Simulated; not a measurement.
Geometry relaxation of TaH2Cl4F (part 1 of 2)

System: TaH2Cl4F.
Method: RKS PBE0/def2-SVP.

The input holds or restrains some coordinates. It belongs to a series of runs on one base structure; here: pulled along the bonds that form and break, towards end A. Figures and captions count atoms from 1; the log counts them from 0 in places.

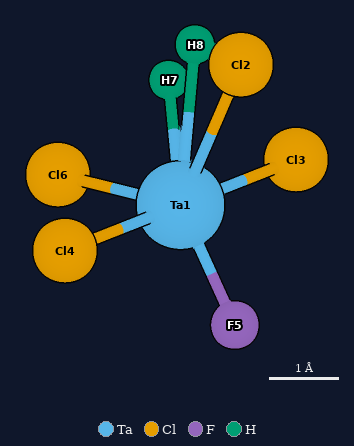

Figure 1. The starting structure (ball-and-stick view, seen at an oblique angle; atoms are numbered from 1 in the order of the input). Sticks mark near contacts.

The input
```yaml
crystal:
  periodic: [false, false, false]
  atoms:
    - { symbol: Ta, position_ang: [0.0, 0.0, 0.0] }
    - { symbol: Cl, position_ang: [2.82, 0.0, 0.0] }
    - { symbol: Cl, position_ang: [0.0, 0.0, 2.47] }
    - { symbol: Cl, position_ang: [0.0, 0.0, -2.47] }
    - { symbol: F, position_ang: [-0.965, 1.6714, 0.0] }
    - { symbol: Cl, position_ang: [-1.235, -2.139, 0.0] }
    - { symbol: H, position_ang: [0.6622, -1.6867, 1.0613] }
    - { symbol: H, position_ang: [1.6841, -1.4058, 0.8845] }
basis:
  gaussian: { orbitals: def2-SVP }
hamiltonian:
  xc: pbe0
relax:
  f_tol: 0.15
  max_steps: 25
  restrain:
    - { distance: [0, 6], at: 3.0, k: 30.0 }
    - { distance: [7, 1], at: 2.57, k: 30.0 }
    - { distance: [0, 1], at: 2.47, k: 30.0 }
    - { distance: [7, 6], at: 0.66, k: 30.0 }
output:
  orbitals: {}
```

Run on 4 threads of Arm Neoverse V1, 24 GiB of memory available, shared host.

Launched with:
```bash
dft run input.yaml --threads 4 --pin off --max-ram 5120MiB --backend cpu --events-out ev --progress --plain --runs-dir out
```

What the program printed
```
The last accepted step is kept in [file] (removed where the run ends without a failure and the disk answers)
Engine: dft, aarch64-unknown-linux-gnu
Functional definition: PBE0
  parameter a = 0.25
  parameter kappa = 0.804
  parameter beta = 0.06672455060314922
  exchange = (1 - a)*pbe_x(kappa = kappa, mu = beta*pi^2/3) + a*exact_x
  correlation = pbe_c(beta = beta)
1287 factors; integrals over basis functions are off by at most 2.6e-4 eV
mean field evaluation 1: about -54351.1425 eV, gradient 5.3e1 eV
mean field evaluation 2: about -54127.4927 eV, gradient 2.8e2 eV
mean field evaluation 4: about -54357.8316 eV, gradient 1.8e1 eV
mean field evaluation 8: about -54358.7455 eV, gradient 6.1e-1 eV
mean field evaluation 16: about -54358.8271 eV, gradient 1.1e-3 eV
mean field -54358.82713229 eV, -1997.6500513754 hartree, gradient 5.5e-5 eV, S^2 0.000000; 0 other end points of the search recorded, 0 dependent functions left out
the calculation of the forces begins
reference -54358.82717832 eV, -1997.6500530668 hartree; 46, 46 occupied and 82, 82 virtual orbitals, 1287 factors
relax step   1: F+E_penalty+E_count = -54358.82713229 eV  Δ(F+E_penalty+E_count) = +0.000e0 eV  max|allowed force component| = 3.359e0 eV/Å  E_restraint = 21.23255403 eV  max|allowed force component, restraints' pulls added| = 2.456e1 eV/Å  Δτ_max = 0.0000 Å  (34 SCF iters, accepted)
  distance Ta 0 - H 6 = 2.1000 Å
  distance H 7 - Cl 1 = 2.0122 Å
  distance Ta 0 - Cl 1 = 2.8200 Å
  distance H 7 - H 6 = 1.0744 Å
these checks for a lower state are left out or cut short: starts, cluster_reference, orbital_swaps, neighbouring_geometries, increment
1287 factors; integrals over basis functions are off by at most 3.5e-4 eV
mean field -54359.56487899 eV, -1997.6771630665 hartree, gradient 2.0e-5 eV, S^2 0.000000; 0 other end points of the search recorded, 0 dependent functions left out
[... from here on the field's lines of each further geometry are left out, up to the last ...]
relax step   2: F+E_penalty+E_count = -54359.56487899 eV  Δ(F+E_penalty+E_count) = -7.377e-1 eV  max|allowed force component| = 3.105e0 eV/Å  E_restraint = 9.11434222 eV  max|allowed force component, restraints' pulls added| = 1.289e1 eV/Å  Δτ_max = 0.1948 Å  (41 SCF iters, accepted)
relax step   3: F+E_penalty+E_count = -54359.99959836 eV  Δ(F+E_penalty+E_count) = -4.347e-1 eV  max|allowed force component| = 4.289e0 eV/Å  E_restraint = 2.19521377 eV  max|allowed force component, restraints' pulls added| = 8.539e0 eV/Å  Δτ_max = 0.1948 Å  (40 SCF iters, accepted)
relax step   4: F+E_penalty+E_count = -54360.82493538 eV  Δ(F+E_penalty+E_count) = -8.253e-1 eV  max|allowed force component| = 3.700e0 eV/Å  E_restraint = 0.29545743 eV  max|allowed force component, restraints' pulls added| = 4.451e0 eV/Å  Δτ_max = 0.1949 Å  (35 SCF iters, accepted)
relax step   5: F+E_penalty+E_count = -54361.65153925 eV  Δ(F+E_penalty+E_count) = -8.266e-1 eV  max|allowed force component| = 1.883e0 eV/Å  E_restraint = 0.07894872 eV  max|allowed force component, restraints' pulls added| = 1.215e0 eV/Å  Δτ_max = 0.1946 Å  (38 SCF iters, accepted)
relax step   6: F+E_penalty+E_count = -54361.79414700 eV  Δ(F+E_penalty+E_count) = -1.426e-1 eV  max|allowed force component| = 1.593e0 eV/Å  E_restraint = 0.09910542 eV  max|allowed force component, restraints' pulls added| = 5.929e-1 eV/Å  Δτ_max = 0.2000 Å  (34 SCF iters, accepted)
relax step   7: F+E_penalty+E_count = -54361.82976032 eV  Δ(F+E_penalty+E_count) = -3.561e-2 eV  max|allowed force component| = 1.481e0 eV/Å  E_restraint = 0.09001850 eV  max|allowed force component, restraints' pulls added| = 3.366e-1 eV/Å  Δτ_max = 0.1814 Å  (34 SCF iters, accepted)
relax step   8: F+E_penalty+E_count = -54361.85027322 eV  Δ(F+E_penalty+E_count) = -2.051e-2 eV  max|allowed force component| = 1.459e0 eV/Å  E_restraint = 0.08679802 eV  max|allowed force component, restraints' pulls added| = 1.334e-1 eV/Å  Δτ_max = 0.1911 Å  (33 SCF iters, accepted)
relax step   9: F+E_penalty+E_count = -54361.86663610 eV  Δ(F+E_penalty+E_count) = -1.636e-2 eV  max|allowed force component| = 1.439e0 eV/Å  E_restraint = 0.11513643 eV  max|allowed force component, restraints' pulls added| = 1.118e0 eV/Å  Δτ_max = 0.1951 Å  (33 SCF iters, rejected (line search))
relax step  10: F+E_penalty+E_count = -54361.86090283 eV  Δ(F+E_penalty+E_count) = -1.063e-2 eV  max|allowed force component| = 1.417e0 eV/Å  E_restraint = 0.09266505 eV  max|allowed force component, restraints' pulls added| = 2.936e-1 eV/Å  Δτ_max = 0.0969 Å  (34 SCF iters, accepted)
relax step  11: F+E_penalty+E_count = -54361.86182309 eV  Δ(F+E_penalty+E_count) = -9.203e-4 eV  max|allowed force component| = 1.368e0 eV/Å  E_restraint = 0.08614641 eV  max|allowed force component, restraints' pulls added| = 1.617e-2 eV/Å  Δτ_max = 0.0996 Å  (33 SCF iters, accepted)
relax step  12: F+E_penalty+E_count = -54361.86540746 eV  Δ(F+E_penalty+E_count) = -3.584e-3 eV  max|allowed force component| = 1.364e0 eV/Å  E_restraint = 0.09142347 eV  max|allowed force component, restraints' pulls added| = 4.275e-1 eV/Å  Δτ_max = 0.1463 Å  (32 SCF iters, rejected (line search))
relax step  13: F+E_penalty+E_count = -54361.86145397 eV  Δ(F+E_penalty+E_count) = +3.691e-4 eV  max|allowed force component| = 1.358e0 eV/Å  E_restraint = 0.08355574 eV  max|allowed force component, restraints' pulls added| = 8.940e-2 eV/Å  Δτ_max = 0.0713 Å  (33 SCF iters, accepted)
relax step  14: F+E_penalty+E_count = -54361.86811273 eV  Δ(F+E_penalty+E_count) = -6.659e-3 eV  max|allowed force component| = 1.328e0 eV/Å  E_restraint = 0.09192519 eV  max|allowed force component, restraints' pulls added| = 3.193e-1 eV/Å  Δτ_max = 0.0732 Å  (34 SCF iters, rejected (line search))
the calculation of the forces begins
reference -54361.86418993 eV, -1997.7616611850 hartree; 46, 46 occupied and 82, 82 virtual orbitals, 1289 factors
relax step  15: F+E_penalty+E_count = -54361.86414297 eV  Δ(F+E_penalty+E_count) = -2.689e-3 eV  max|allowed force component| = 1.337e0 eV/Å  E_restraint = 0.08552769 eV  max|allowed force component, restraints' pulls added| = 4.403e-2 eV/Å  Δτ_max = 0.0366 Å  (34 SCF iters, accepted)
  distance Ta 0 - H 6 = 3.0018 Å
  distance H 7 - Cl 1 = 2.5755 Å
  distance Ta 0 - Cl 1 = 2.4237 Å
  distance H 7 - H 6 = 0.7194 Å
1289 factors; integrals over basis functions are off by at most 6.6e-4 eV
mean field evaluation 128: about -54361.7453 eV, gradient 3.8e0 eV
```

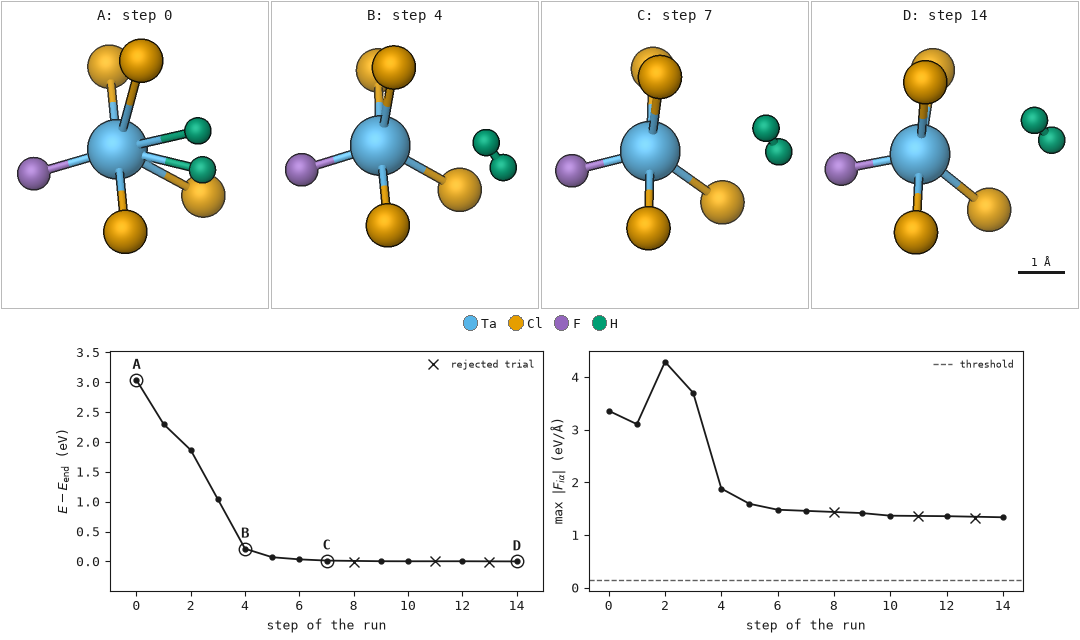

Figure 2. Frames of the restrained relaxation (ball-and-stick view, seen at a tilt) above the curves, on which the letters mark them (the first geometry is step 0 here and step 1 in the log).

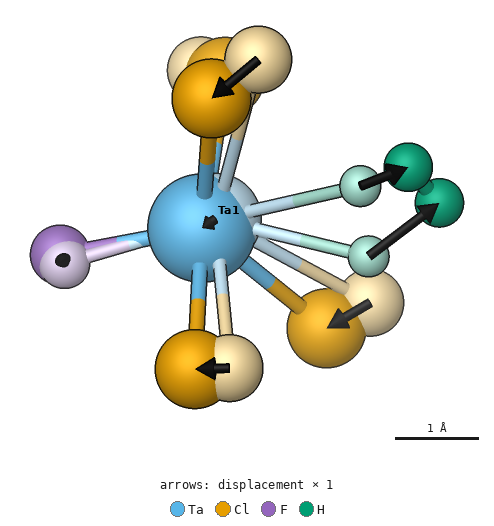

Figure 3. Start (faint) and end (solid) with the displacements as black arrows, at true length (ball-and-stick view, seen at a tilt). The two geometries are laid on each other by the best rigid fit. H7 moves most after the best rigid fit: 1.07 Å. By element the largest moves are H 1.07 Å, Cl 0.74 Å, Ta 0.20 Å, F 0.19 Å. Distances before and after: Ta1–H7 2.100 → 3.002 Å, Ta1–H8 2.365 → 2.895 Å, Ta1–Cl2 2.820 → 2.424 Å, H7–H8 1.074 → 0.719 Å. New bonds form: H7–H8 (1.07 → 0.72 Å). Bonds break: Ta1–H7 (2.10 → 3.00 Å). Among the angles that change: Cl2–Ta1–Cl6 120.0° → 136.2°, F5–Ta1–Cl6 120.0° → 110.0°, Cl3–Ta1–Cl4 180.0° → 173.0°. The energy falls by 3.037 eV in 14 geometry steps. Largest force component: 3.4 eV/Å at the start, 1.3 eV/Å at the end. The line search rejected the trial steps at points 8, 11, 13 (counted from 0) and went back. (Atoms are counted from 1 in the order of the input.)

```
mean field -54361.86414297 eV, -1997.7616594591 hartree, gradient 1.4e-5 eV, S^2 0.000000; 1 other end points of the search recorded, 0 dependent functions left out
the calculation of the forces begins
reference -54361.86418993 eV, -1997.7616611850 hartree; 46, 46 occupied and 82, 82 virtual orbitals, 1289 factors
Total energy: -54361.86418993 eV, -1997.7616611850 hartree
Atom 0 at    -0.051277     0.156942     0.069512 Å, force     1.329242     0.268167     0.071845 eV/Å
Atom 1 at     2.344155     0.480117     0.247883 Å, force    -1.337419    -0.028292    -0.114868 eV/Å
Atom 2 at    -0.166887     0.500184     2.360065 Å, force     0.010110     0.004316    -0.001938 eV/Å
Atom 3 at     0.301086    -0.335013    -2.170205 Å, force    -0.013005    -0.007044     0.012578 eV/Å
Atom 4 at    -0.981227     1.696157    -0.310221 Å, force     0.027095    -0.044027     0.008019 eV/Å
Atom 5 at    -1.499469    -1.611998     0.247920 Å, force     0.006765    -0.002550    -0.008442 eV/Å
Atom 6 at     1.240021    -2.459783     0.774039 Å, force    -1.316220    -1.211379     0.123804 eV/Å
Atom 7 at     1.779899    -1.986704     0.726808 Å, force     1.293432     1.020808    -0.090997 eV/Å
Dipole moment:    -0.106568    -0.162097     0.024268 e Å
```

Trajectory as extended XYZ (Å, eV, eV/Å), 13 of the 15 frames kept, from step=1 to step=15
```
8
Properties=species:S:1:pos:R:3:forces:R:3 step=1 energy=-54358.82713
Ta    0.0000    0.0000    0.0000    1.2864  -1.5676   0.5356
Cl    2.8200    0.0000    0.0000   -2.4601   0.3866  -0.1609
Cl    0.0000    0.0000    2.4700   -0.5201   1.0100  -1.4443
Cl    0.0000    0.0000   -2.4700    0.1485   0.0083   2.3544
F    -0.9650    1.6714    0.0000    1.1575  -2.1492   0.1447
Cl   -1.2350   -2.1390    0.0000    0.3184   2.1059  -0.3641
H     0.6622   -1.6867    1.0613    3.3587   0.6832  -0.9218
H     1.6841   -1.4058    0.8845   -3.2892  -0.4772  -0.1436
8
Properties=species:S:1:pos:R:3:forces:R:3 step=2 energy=-54359.56488
Ta    0.0398    0.1042   -0.0739    1.5545  -3.1054   1.8912
Cl    2.7750    0.0744   -0.0460   -2.8379   0.7360  -0.3729
Cl   -0.0047    0.0103    2.4519   -0.3755   0.9578  -1.9588
Cl    0.0016    0.0008   -2.4528    0.0989   0.1568   1.6569
F    -0.9627    1.6677    0.0006    0.6055  -0.7881  -0.2114
Cl   -1.2285   -2.1133   -0.0037    0.6863   2.5114  -0.4407
H     0.7923   -1.8116    1.1349    2.0064   0.5177  -0.7647
H     1.5535   -1.4926    0.9347   -1.7381  -0.9862   0.2004
```

Time and hardware: the PBE0/def2-SVP relaxation behind this (8 atoms in its input) took 52 s of wall time on 4 threads of Arm Neoverse V1. The machine was shared, and the program was a development build.
